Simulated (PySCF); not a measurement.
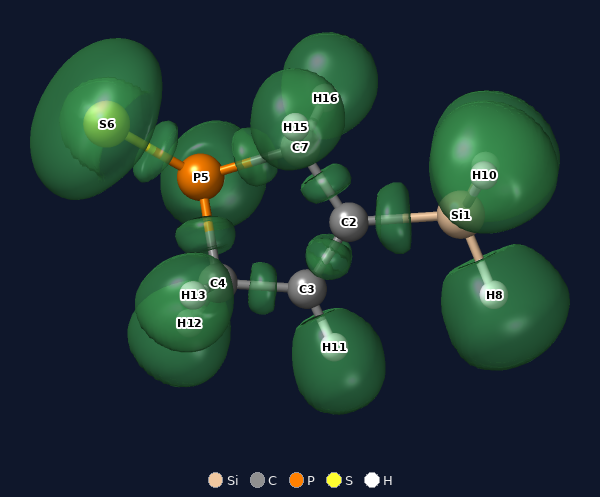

Figure. C4H9PSSi. Isosurface of the ELF at 0.8 (green), seen across its widest extent. Core shells and regions of very low density are left out.

Geometry: GFN2-xTB.

Level of theory: PySCF, PBE0/pcSseg-1, SCF density, gas phase, non-relativistic.

```xyz
16

Si    2.5225   -0.2258   -0.2237
C     0.6467   -0.1778   -0.0762
C    -0.2090   -0.9555   -0.7338
C    -1.6736   -0.7761   -0.4715
P    -1.7471    0.8805    0.3392
S    -3.1466    1.2756    1.6069
C     0.0151    0.8000    0.8779
H     2.8847   -1.2613   -1.1877
H     2.9733    1.0930   -0.6739
H     3.0775   -0.5111    1.1006
H     0.1068   -1.7126   -1.4345
H    -2.2861   -0.8296   -1.3747
H    -2.0532   -1.5253    0.2343
H    -1.6584    1.7311   -0.7727
H     0.0427    0.4238    1.9075
H     0.4971    1.7800    0.8709
```

Q: Identify the bonds, lone pairs and shells in this picture.

A: The surface consists of three regions between bonded C–C atoms (shared pairs), two regions between bonded C–P atoms (shared pairs), one region between bonded C–Si atoms (shared pairs), one region between bonded P–S atoms (shared pairs), nine regions around hydrogen nuclei and one ring or bowl of non-bonding electrons around S.

Values along some short contacts:
C–C (1.33 Å): the ELF peaks at about 0.90 between the atoms; a short, multiple covalent bond. C–P (1.84 Å): the ELF peaks at about 0.95 between the atoms; localised, covalent bonding.

The PBE0/pcSseg-1 NMR shielding run behind this (16 atoms in its input) took 28 s (wall time) on one thread of Arm Neoverse V2, with a peak memory of 0.84 GiB. The host was shared with other jobs.
